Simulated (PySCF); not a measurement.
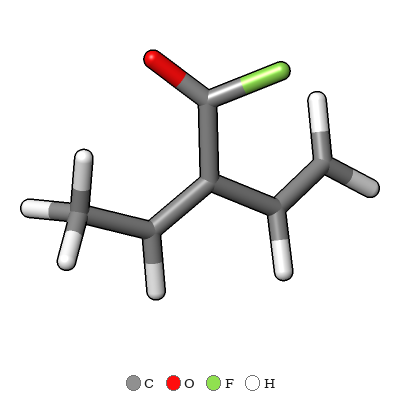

Geometry used (C₆H₇FO, SMILES C=C/C(=C/C)C(=O)F).

Vertical TDDFT excitations, PBE0/def2-SVPD with PySCF 2.14.0, at a GFN2-xTB geometry (no frequency check), gas phase.

Where does it absorb, and how strongly?

Answer. The lowest singlet lies at 4.72 eV (263 nm, f = 0.145); the brightest of the first 6 is S3 at 6.06 eV (204 nm), f = 0.441, mainly HOMO → LUMO+1 (86 %). No singlet lies below 3.1 eV (beyond 400 nm), so at this level no vertical transition falls in the visible.


```tsv
state	E (eV)	λ (nm)	f	main character
S1	4.72	263	0.145	HOMO → LUMO (89 %)
S2	5.18	239	0.002	HOMO−1 → LUMO (87 %)
S3	6.06	204	0.441	HOMO → LUMO+1 (86 %)
S4	6.65	186	0.088	HOMO−2 → LUMO (83 %)
S5	6.74	184	0.012	HOMO → LUMO+2 (86 %)
S6	6.87	180	0.019	HOMO−1 → LUMO+1 (65 %)
```

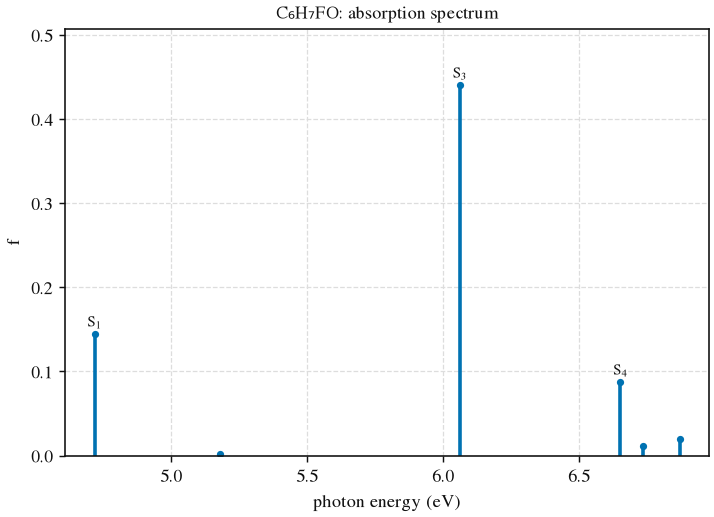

Only the first 6 singlet excitations are included.

Note: the tight-binding geometry is rougher than a DFT one and adds to the error; one conformer of a flexible molecule; core orbitals are frozen in the response.

Cost: the TDDFT PBE0/def2-SVPD run behind this (15 atoms in its input) took 35 s on one thread of Arm Neoverse V1, with a peak memory of 0.91 GiB. The host was shared with other jobs.
